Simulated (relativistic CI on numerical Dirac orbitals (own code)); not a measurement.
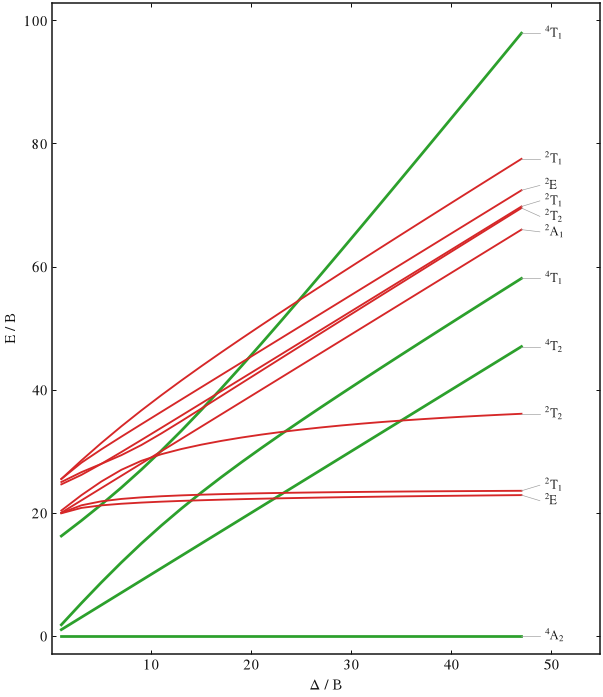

Energies of the terms of d³ in an octahedral field as Δ is swept, with B = 870 cm⁻¹, C = 4,350 cm⁻¹. Parametric ligand-field model of a d shell (Racah B and C, crystal field, no spin-orbit coupling), computed by exact diagonalisation. Parity subscripts are left off.

Q: Describe the ground state along the sweep.

A: The ground term is ⁴A₂ over the whole range. At Δ/B = 19.0 the lowest spin-allowed transitions from ⁴A₂ go to ⁴T₂ at 16,500 cm⁻¹ (605 nm), ⁴T₁ at 24,500 cm⁻¹ (408 nm) and ⁴T₁ at 38,100 cm⁻¹ (262 nm).
